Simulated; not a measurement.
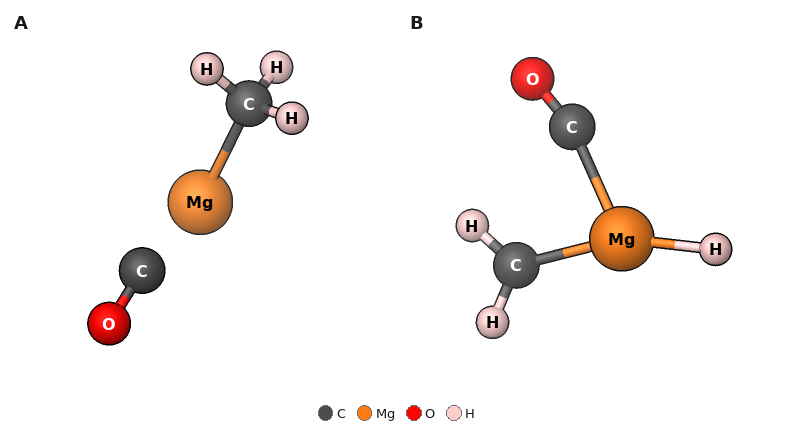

2 stationary structures of one formula. State: charge −1, singlet. Geometries: PBE0-D4/def2-TZVPD. Electronic energies: r2SCAN-D4/def2-TZVPPD, without zero-point energy. No frequency run is at hand to confirm each as a minimum. Each is one conformer, not always the lowest.

Rank them by energy, lowest first.

A is lowest (Cs); B lies 106.0 kJ/mol above it (Cs).

Give E(B) − E(A) in kJ/mol at these levels too: B3LYP-D4/def2-TZVPPD; PBE0-D4/def2-TZVPD; PBE-D4/def2-TZVPPD; PBE0-D4/def2-TZVPPD; r2SCAN-D4/def2-TZVPPD; ωB97M-V/def2-TZVPPD; RHF-CCSD(T) (frozen core)/def2-TZVPPD.

```csv
level,E(B) − E(A) (kJ/mol)
B3LYP-D4/def2-TZVPPD,+116.7
PBE0-D4/def2-TZVPD,+127.4
PBE-D4/def2-TZVPPD,+113.9
PBE0-D4/def2-TZVPPD,+128.2
r2SCAN-D4/def2-TZVPPD,+106.0
ωB97M-V/def2-TZVPPD,+118.2
RHF-CCSD(T) (frozen core)/def2-TZVPPD,+112.0
```

Cost: 14 timed runs behind this (inputs of 7 atoms) took 3.2 s to 2.3 min of wall time each (median 7 s), on 2 threads of Arm Neoverse V2. The hosts were shared with other jobs. The program was a development build.
